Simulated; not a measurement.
# Ti4H: from a guess to a relaxed structure, part 3 of 4

Aim: relax a trial structure of Ti4H and see where it ends.

DFT PBE, scalar-relativistic, plane waves, PAW.

## (4) Spin check on a coarse mesh

Input file input.yaml:

```yaml
crystal:
  lattice:
    - [6.1490381135, 0.0, 0.0]
    - [0.0, 6.1490381135, 0.0]
    - [0.0, 0.0, 2.5747464137]
  atoms:
    - { symbol: Ti, position: [0.7064213163, 0.0, 0.5], spin: 1.0 }
    - { symbol: Ti, position: [0.2935786837, 0.0, 0.5], spin: 1.0 }
    - { symbol: Ti, position: [0.0, 0.7064213163, 0.5], spin: 1.0 }
    - { symbol: Ti, position: [0.0, 0.2935786837, 0.5], spin: 1.0 }
    - { symbol: H, position: [0.5, 0.5, 0.5] }
basis:
  ecutwfc: 420
kpoints:
  mp_grid: { grid: [4, 4, 6] }
hamiltonian:
  xc: pbe
scf:
  occupations: { method: gaussian, width: 0.1 }
  lower_state_search: "off"
output:
  forces: true
  stress: true
  eigenvalues: true
  populations: true
magnetization:
  spin_polarized: true
```

Started as:

```sh
> dft run input.yaml --threads 1 --pin off --max-ram 2560MiB --backend cpu --events-out ev --progress --plain --runs-dir out
```

Standard output, shortened:

```text
[...]
SCF converged after 17 iterations
Magnetization: 2.1249 μB (25.5624 up, 23.4376 down)
Absolute magnetization: 2.6095 μB (∫|ρ↑−ρ↓|, with the PAW one-centre terms)
Spin contamination: 0.1542 ħ² per cell (⟨S²⟩ above its minimum at these occupations)
[...]
        0.000000       0.999638       0.000000
        0.000000       0.000000       0.007913
  P = ⅓ Tr σ = 0.6691 GPa (6.691 kbar)
--- Band table (eV; the first three rows and the last of 48) ---
[...]
--- Löwdin populations: 5 sites ---
  site symbol       q [e]    m [muB]
     0     Ti     11.8644     0.5750
     1     Ti     11.8644     0.5750
     2     Ti     11.8644     0.5750
     3     Ti     11.8644     0.5750
     4      H      1.1605    -0.2697
  spilling = 0.007791 (of n_electrons = 49.000000)
```

Run time: 24 s. Hardware: 1 thread of Intel Xeon at 2.70GHz, shared host; peak memory 0.45 GiB.

Site by site:

| atom | moment in the atom's sphere (μB) | Löwdin electrons |
| --- | --- | --- |
| Ti1 | 0.41 | 11.86 |
| Ti2 | 0.41 | 11.86 |
| Ti3 | 0.41 | 11.86 |
| Ti4 | 0.41 | 11.86 |
| H5 | -0.23 | 1.16 |

The Löwdin counts miss 0.38 of the 49 electrons, which the atomic orbitals do not span, so they are no charges.

The same cell is solved with trial moments on Ti. The largest site moment that stays is 0.41 μB and the cell's total 2.12 μB. The workflow keeps spin only above 0.25 μB on a site, so spin is kept from here on.

## (5) Relaxation on the finer mesh

The end of the coarse run is made exact in the group found at a tolerance of 0.06 Å and reduced to its primitive cell.

Input file input.yaml:

```yaml
crystal:
  lattice:
    - [6.1490381135, 0.0, 0.0]
    - [0.0, 6.1490381135, 0.0]
    - [0.0, 0.0, 2.5747464137]
  atoms:
    - { symbol: Ti, position: [0.7064213163, 0.0, 0.5], spin: 0.45 }
    - { symbol: Ti, position: [0.2935786837, 0.0, 0.5], spin: 0.45 }
    - { symbol: Ti, position: [0.0, 0.7064213163, 0.5], spin: 0.45 }
    - { symbol: Ti, position: [0.0, 0.2935786837, 0.5], spin: 0.45 }
    - { symbol: H, position: [0.5, 0.5, 0.5], spin: -0.25 }
basis:
  ecutwfc: 420
kpoints:
  mp_grid: { grid: [6, 6, 14] }
hamiltonian:
  xc: pbe
scf:
  occupations: { method: gaussian, width: 0.1 }
output:
  forces: true
  stress: true
  eigenvalues: true
  populations: true
magnetization:
  spin_polarized: true
relax:
  adjacent_minimum: "off"
  f_tol: 0.01
  max_steps: 80
  cell: { stress_tol: 0.05 }
```

Started as:

```sh
> dft run input.yaml --threads 1 --pin off --max-ram 2560MiB --backend cpu --events-out ev --progress --plain --runs-dir out
```

Standard output:

```text
Warning: RAYON_NUM_THREADS=1 ignored (pool sized by the plan → 1); use --threads N
[... 9 set-up lines as earlier in the session ...]
Crystal: 5 atoms, lattice volume = 97.353 Å³
Basis set: ecut = 420 eV, 1909 PW (Γ), exchange–correlation on 90×90×36 points (8 copies of the dense FFT grid, shifted against one another)
Bands: 31, of which v1, the nominal top of the filled ones, is band 25 counted from 1 (24 counted from 0)
Symmetry: 16 space group operations
Space group: P4/mmm (ITA 123), of the structure as read, at distance tolerance 4.6e-5 Å
Magnetic group: BNS 123.339 (UNI 999), of the structure as read, at distance tolerance 4.6e-5 Å
k-points: 80 of 504
[... 5 set-up lines as earlier in the session ...]
Starting moments: Σ|m| = 2.05 μB on 5 of 5 sites
[... 2 set-up lines as earlier in the session ...]
SCF iter   1: F=—  HF=-10005.899580 eV  |F-HF|=—  |Δ(HF+E_count)|=         —  Δρ=2.46e-2 (↑2.15e-2 ↓2.46e-2)  dr2=7.83e0  dr2_m=5.12e-2  M=1.292 μB ∫|m|=1.570 μB  β_m=0.30  ethr=3.10e-3  ⟨swp⟩=5.7  Hψ=20120  notcnv=0
Mixer restart at iter 1: flushing history
preconditioner: auto → Kerker (q_TF=auto, 2.433 Å⁻¹)  [metal: Δε(μ)=0.002 eV  Ē_g=2.640 eV  σ=0.100 eV  W_gap=0.01  n_scr=20 (ndim 8)  ℏωp=15.5 eV  f_vac=0.000  D(μ)=6.81/eV (n_scr^D=78)]
spin=Collinear: Kerker preconditioning applied to the charge; magnetization (m = ρ↑ − ρ↓) channel mixes plain (no charge-response kernel on spin).
SCF iter   2: F=—  HF=-10006.747356 eV  |F-HF|=—  |Δ(HF+E_count)|=   8.48e-1  Δρ=1.76e-2 (↑1.65e-2 ↓1.76e-2)  dr2=4.90e0  dr2_m=2.59e-2  M=1.285 μB ∫|m|=1.592 μB  β_m=0.65  ethr=3.10e-3  ⟨swp⟩=1.6  Hψ=6385  notcnv=0  defer=30
SCF iter   3: F=—  HF=-10007.089534 eV  |F-HF|=—  |Δ(HF+E_count)|=   3.42e-1  Δρ=6.37e-3 (↑5.23e-3 ↓6.37e-3)  dr2=2.42e-1  dr2_m=1.41e-3  M=1.243 μB ∫|m|=1.610 μB  β_m=0.82  ethr=3.10e-3  ⟨swp⟩=3.5  Hψ=9427  notcnv=0  defer=123
SCF iter   4: F=—  HF=-10007.079506 eV  |F-HF|=—  |Δ(HF+E_count)|=         —  Δρ=3.02e-3 (↑3.02e-3 ↓2.92e-3)  dr2=3.07e-2  dr2_m=1.47e-4  M=1.233 μB ∫|m|=1.598 μB  β_m=0.82  ethr=4.94e-4  ⟨swp⟩=2.5  Hψ=8338  notcnv=0  defer=95
Mixer restart at iter 4: flushing history
SCF iter   5: F=—  HF=-10007.101899 eV  |F-HF|=—  |Δ(HF+E_count)|=   2.24e-2  Δρ=1.24e-3 (↑1.24e-3 ↓9.89e-4)  dr2=3.43e-3  dr2_m=7.64e-5  M=1.242 μB ∫|m|=1.610 μB  β_m=0.82  ethr=6.26e-5  ⟨swp⟩=2.2  Hψ=9276  notcnv=0  defer=95
SCF iter   6: F=—  HF=-10007.102424 eV  |F-HF|=—  |Δ(HF+E_count)|=   5.25e-4  Δρ=5.62e-4 (↑5.62e-4 ↓5.02e-4)  dr2=1.10e-3  dr2_m=1.49e-5  M=1.240 μB ∫|m|=1.608 μB  β_m=0.91  ethr=7.00e-6  ⟨swp⟩=2.0  Hψ=8457  notcnv=0  defer=95
SCF iter   7: F=—  HF=-10007.103043 eV  |F-HF|=—  |Δ(HF+E_count)|=   6.19e-4  Δρ=2.04e-4 (↑2.04e-4 ↓1.77e-4)  dr2=2.29e-4  dr2_m=3.09e-6  M=1.241 μB ∫|m|=1.609 μB  β_m=0.95  ethr=2.24e-6  ⟨swp⟩=2.0  Hψ=6346  notcnv=0  defer=95
SCF iter   8: F=—  HF=-10007.103161 eV  |F-HF|=—  |Δ(HF+E_count)|=   1.18e-4  Δρ=9.39e-5 (↑9.39e-5 ↓7.63e-5)  dr2=2.95e-5  dr2_m=6.31e-7  M=1.241 μB ∫|m|=1.608 μB  β_m=0.98  ethr=4.68e-7  ⟨swp⟩=2.0  Hψ=6099  notcnv=0  defer=95
SCF iter   9: F=—  HF=-10007.103182 eV  |F-HF|=—  |Δ(HF+E_count)|=   2.09e-5  Δρ=2.86e-5 (↑2.86e-5 ↓2.56e-5)  dr2=1.53e-6  dr2_m=3.35e-7  M=1.241 μB ∫|m|=1.606 μB  β_m=0.93  ethr=6.02e-8  ⟨swp⟩=2.7  Hψ=8167  notcnv=0  defer=95
SCF iter  10: F=—  HF=-10007.103183 eV  |F-HF|=—  |Δ(HF+E_count)|=   9.55e-7  Δρ=1.84e-5 (↑1.84e-5 ↓1.75e-5)  dr2=6.07e-8  dr2_m=2.75e-7  M=1.240 μB ∫|m|=1.605 μB  β_m=0.96  ethr=3.12e-9  ⟨swp⟩=2.1  Hψ=8127  notcnv=0  defer=95
SCF iter  11: F=—  HF=-10007.103184 eV  |F-HF|=—  |Δ(HF+E_count)|=   9.77e-7  Δρ=1.74e-5 (↑1.74e-5 ↓1.31e-5)  dr2=8.68e-8  dr2_m=2.05e-7  M=1.239 μB ∫|m|=1.602 μB  β_m=0.98  ethr=1.24e-10  ⟨swp⟩=3.1  Hψ=9484  notcnv=0  defer=95
SCF iter  12: F=—  HF=-10007.103185 eV  |F-HF|=—  |Δ(HF+E_count)|=   8.56e-7  Δρ=1.33e-5 (↑1.33e-5 ↓1.22e-5)  dr2=1.48e-8  dr2_m=1.40e-7  M=1.236 μB ∫|m|=1.598 μB  β_m=0.99  ethr=1.24e-10  ⟨swp⟩=3.2  Hψ=10404  notcnv=0  defer=95
SCF iter  13: F=—  HF=-10007.103185 eV  |F-HF|=—  |Δ(HF+E_count)|=   3.23e-7  Δρ=1.03e-5 (↑1.03e-5 ↓8.97e-6)  dr2=7.58e-9  dr2_m=8.15e-8  M=1.234 μB ∫|m|=1.595 μB  β_m=0.89  ethr=3.03e-11  ⟨swp⟩=3.3  Hψ=10430  notcnv=0  defer=95
SCF iter  14: F=—  HF=-10007.103186 eV  |F-HF|=—  |Δ(HF+E_count)|=   2.79e-7  Δρ=2.41e-6 (↑2.29e-6 ↓2.41e-6)  dr2=1.06e-8  dr2_m=3.87e-9  M=1.229 μB ∫|m|=1.589 μB  β_m=1.00  ethr=1.55e-11  ⟨swp⟩=4.4  Hψ=12975  notcnv=0  defer=95
iter 15 did not close the SCF: its close was put off until two iterations running show no level that it waits for move by more than its bar (scf_convergence_deferred on its scf_iter line)
SCF iter  15: F=-10007.103186 eV  HF=-10007.103186 eV  |F-HF|=4.24e-10  |Δ(HF+E_count)|=   8.31e-9  Δρ=8.72e-7 (↑6.46e-7 ↓8.72e-7)  dr2=8.35e-10  dr2_m=3.42e-10  M=1.229 μB ∫|m|=1.588 μB  β_m=1.00  ethr=1.55e-11  ⟨swp⟩=5.0  Hψ=16738  notcnv=0
iter 16 did not close the SCF: its close was put off until two iterations running show no level that it waits for move by more than its bar (scf_convergence_deferred on its scf_iter line)
SCF iter  16: F=-10007.103186 eV  HF=-10007.103186 eV  |F-HF|=1.06e-10  |Δ(HF+E_count)|=   1.88e-9  Δρ=3.83e-7 (↑3.83e-7 ↓2.29e-7)  dr2=2.08e-10  dr2_m=6.13e-11  M=1.229 μB ∫|m|=1.588 μB  β_m=1.00  ethr=1.70e-12  ⟨swp⟩=1.0  Hψ=14302  notcnv=0
SCF iter  17: F=-10007.103186 eV  HF=-10007.103186 eV  |F-HF|=9.09e-12  |Δ(HF+E_count)|=  6.75e-10  Δρ=9.92e-8 (↑9.92e-8 ↓9.01e-8)  dr2=1.01e-11  dr2_m=5.90e-12  M=1.229 μB ∫|m|=1.589 μB  ethr=1.00e-12  ⟨swp⟩=1.0  Hψ=14292  notcnv=0
the search or the solves at the SCF's close seem to have found levels that the self-consistency loop had missed (the run counts 1). By its estimate they hold under 1e-12 electrons; where the run keeps them, the occupations were computed again with them
SCF 1 converged in 17 iterations: F = -10007.103186 eV  dr2 = 1.01e-11
relax step   1: F+E_penalty+E_count = -10007.10318571 eV  Δ(F+E_penalty+E_count) = +0.000e0 eV  max|allowed force component| = 1.801e-2 eV/Å  Δτ_max = 0.0000 Å  P = +0.149 GPa  Ω = 97.353 Å³  (17 SCF iters, dr2 threshold 1.00e-7 eV, accepted)
[... 26 lines left out ...]
relax step   2: F+E_penalty+E_count = -10007.11017766 eV  Δ(F+E_penalty+E_count) = -6.992e-3 eV  max|allowed force component| = 3.220e-3 eV/Å  Δτ_max = 0.0000 Å  P = +0.145 GPa  Ω = 97.691 Å³  energy of the carried Pulay correction = -6.354e-5 eV  (15 SCF iters, dr2 threshold 5.00e-7 eV, accepted)
[... 21 lines left out ...]
relax step   3: F+E_penalty+E_count = -10007.11447027 eV  Δ(F+E_penalty+E_count) = -4.293e-3 eV  max|allowed force component| = 1.151e-1 eV/Å  Δτ_max = 0.0143 Å  P = +0.078 GPa  Ω = 99.217 Å³  energy of the carried Pulay correction = -3.475e-4 eV  (14 SCF iters, dr2 threshold 5.00e-7 eV, accepted)
[... 17 lines left out ...]
relax step   4: F+E_penalty+E_count = -10007.11472065 eV  Δ(F+E_penalty+E_count) = -2.504e-4 eV  max|allowed force component| = 1.028e-1 eV/Å  Δτ_max = 0.0168 Å  P = -0.229 GPa  Ω = 99.380 Å³  energy of the carried Pulay correction = -3.775e-4 eV  (10 SCF iters, dr2 threshold 5.00e-7 eV, accepted)
[... 18 lines left out ...]
relax step   5: F+E_penalty+E_count = -10007.11689139 eV  Δ(F+E_penalty+E_count) = -2.171e-3 eV  max|allowed force component| = 6.468e-4 eV/Å  Δτ_max = 0.0071 Å  P = -0.005 GPa  Ω = 98.947 Å³  energy of the carried Pulay correction = -2.975e-4 eV  (11 SCF iters, dr2 threshold 5.00e-7 eV, accepted)
[... 16 lines left out ...]
relax step   6: F+E_penalty+E_count = -10007.11716530 eV  Δ(F+E_penalty+E_count) = -2.739e-4 eV  max|allowed force component| = 5.132e-4 eV/Å  Δτ_max = 0.0000 Å  P = -0.002 GPa  Ω = 98.947 Å³  stress off target by 2.14e-2 GPa  SCF on the basis re-selected at this cell (its energy is not comparable with the rows above)  (12 SCF iters)
basis re-selected at this cell: Δ(F+E_penalty+E_count) = -2.739e-4 eV, ΔP = +0.002 GPa vs the last step (what re-selecting the basis moved, of the pressure what is left beyond the Pulay correction that the steps carried, after the strain that the cell walked since its last selection, with what the two solves' SCF thresholds leave and, on support functions, any second-order correction that the steps lacked; it is no measure of the basis error at this ecutwfc). This SCF's stress stands 2.14e-2 GPa from its target on what of the cell is left free (relax.cell.stress_tol is 5.00e-2 GPa) and its largest allowed force component is 5.13e-4 eV/Å (relax.f_tol is 1.00e-2 eV/Å): within both
SCF converged after 12 iterations
Magnetization: 1.1616 μB (25.0808 up, 23.9192 down)
Absolute magnetization: 1.6652 μB (∫|ρ↑−ρ↓|, with the PAW one-centre terms)
Spin contamination: 0.1606 ħ² per cell (⟨S²⟩ above its minimum at these occupations)
Per-site moments (μB) at R_I (Å): [(0.2464776794882459, 1.0449418740142327), (0.24647767948824595, 1.0449418740142327), (0.24647767948824562, 1.0449418740142327), (0.24647767948824584, 1.0449418740142327), (-0.22946749650706247, 1.0449418740142327)]
Free energy (F): -10007.117165 eV
Harris-Foulkes:  -10007.117165 eV  (|F-HF|=1.82e-12)
Internal energy: -10007.080346 eV  (E = F + TS)
E sigma→0 (E₀):  -10007.098756 eV
Entropy (-TS):   -0.036819 eV (-7.364 meV/atom)
Fermi energy:    8.089371 eV
--- Per-component energies (eV) ---
  E_band       = -860.301586
  E_kinetic    = 1105.108698
  E_local      = -5365.634876  (includes V_loc(G=0)·N_el)
  E_nonlocal   = 43.492637
  E_hartree    = 2271.555497
  E_xc         = -394.157152
  E_vxc        = -493.169556  (∫ρ·V_xc dr)
  E_paw        = -4196.354523  (= ΣΔE_a)
  E_vpaw       = -693.209261  (= ΣTr[D̂ρ^β])
  E_aug_tail   = -0.000282  (compensation charges beyond the density's cutoff)
  E_ewald      = -3471.090345
  E_smearing   = -0.036819  (= −TS)
  E_closure    = 0.000000  (closes the sum)
  Σ components = -10007.117165   (vs F -10007.117165, Δ=0.00e0)
--- Forces (eV/Å), atoms counted from 1 ---
  atom   1  Ti     0.00051316     0.00000000     0.00000000
  atom   2  Ti    -0.00051316     0.00000000     0.00000000
  atom   3  Ti     0.00000000     0.00051316     0.00000000
  atom   4  Ti    -0.00000000    -0.00051316     0.00000000
  atom   5  H      0.00000000     0.00000000     0.00000000
  max |Σ_I F_I| component: 8.67e-19 eV/Å
--- Stress (GPa, compression-positive) ---
       -0.014468       0.000000       0.000000
        0.000000      -0.014468       0.000000
        0.000000       0.000000       0.021441
  P = ⅓ Tr σ = -0.0025 GPa (-0.025 kbar)
--- Band table (eV; the first three rows and the last of 160) ---
  k-point 0 ↑: bands = ["-48.5951", "-48.4429", "-48.4421", "-48.4421", "-25.3195", "-25.1076", "-24.9911", "-24.9911", "-24.7708", "-24.5432", "-24.4231", "-24.4231", "-24.1386", "-24.0520", "-24.0512", "-24.0512", "3.0634", "5.4117", "6.2932", "6.5313", "6.5313", "6.5516", "7.3957", "7.3957", "7.7978", "7.9242", "7.9242", "7.9419", "8.1604", "9.7084", "10.4416"]
[... 3 lines left out ...]
--- Relaxed structure (5 steps of the walk, 5 accepted, 1 SCFs on fresh bases) ---
  F+E_penalty+E_count = -10007.11716530 eV   max|allowed force component| = 5.132e-4 eV/Å   (the final SCF, on the basis selected at the relaxed cell)
  cell:  # Å, volume = 98.9467 Å³
    - [6.249806446400231, -8.68837393023326e-34, 0.0]
    - [1.608958135228382e-34, 6.249806446400231, 0.0]
    - [0.0, 0.0, 2.5331924218526853]
  atoms:
    - { symbol: Ti, position: [0.7071505267390309, -1.1301049320247133e-19, 0.5] }
    - { symbol: Ti, position: [0.29284947326096933, -1.1301049320247126e-19, 0.5] }
    - { symbol: Ti, position: [-1.1279009243562115e-19, 0.7071505267390309, 0.5] }
    - { symbol: Ti, position: [-1.1279009243562131e-19, 0.29284947326096933, 0.5] }
    - { symbol: H, position: [0.5, 0.5, 0.5] }
--- Löwdin populations: 5 sites ---
  site symbol       q [e]    m [muB]
     0     Ti     11.8677     0.3458
     1     Ti     11.8677     0.3458
     2     Ti     11.8677     0.3458
     3     Ti     11.8677     0.3458
     4      H      1.1614    -0.2746
  spilling = 0.007506 (of n_electrons = 49.000000)
```

Wall time 6.2 min (1 thread of Intel Xeon at 2.70GHz, shared host); peak memory 0.67 GiB.

Relaxation path:

```csv
step,energy from step 1 (eV/cell),largest force component (eV/Å),pressure (GPa),volume (Å³)
1,0.0000,0.0180,0.15,97.35
2,-0.0070,0.0032,0.15,97.69
3,-0.0113,0.1151,0.08,99.22
4,-0.0115,0.1028,-0.23,99.38
5,-0.0137,0.0006,0.00,98.95
6,-0.0140,0.0005,0.00,98.95
```

Step 1 is the start. Step 6 repeats the geometry before it on a plane-wave basis chosen anew for that cell, so its energy need not be comparable with the rows above.

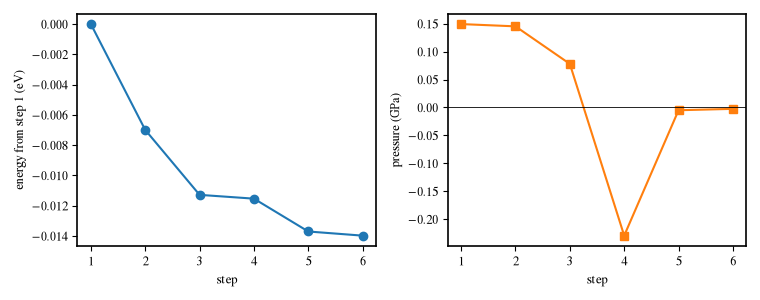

Energy and pressure along the relaxation.

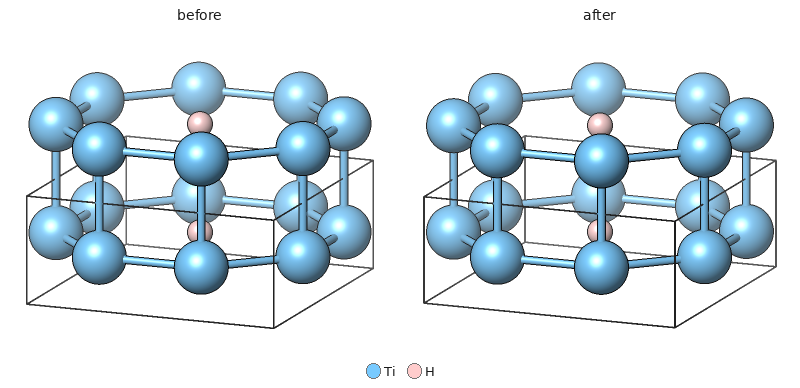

Before and after, at one scale.

|  | before | after | change |
| --- | --- | --- | --- |
| a (Å) | 6.149 | 6.250 | +1.6 % |
| b (Å) | 6.149 | 6.250 | +1.6 % |
| c (Å) | 2.575 | 2.533 | -1.6 % |
| volume (Å³/atom) | 19.47 | 19.79 | +1.6 % |
| shortest distance (Å) | 2.539 | 2.533 | -0.2 % |
| space group (0.01 Å) | P4/mmm | P4/mmm | same |

Forces and stress were held to the start's 16 operations: a distortion of lower symmetry was not tested.

Per atom:

| atom | moment in the atom's sphere (μB) | Löwdin electrons |
| --- | --- | --- |
| Ti1 | 0.25 | 11.87 |
| Ti2 | 0.25 | 11.87 |
| Ti3 | 0.25 | 11.87 |
| Ti4 | 0.25 | 11.87 |
| H5 | -0.23 | 1.16 |

The Löwdin counts miss 0.37 of the 49 electrons, which the atomic orbitals do not span, so they are no charges.

(Continued in part 4 of 4.)
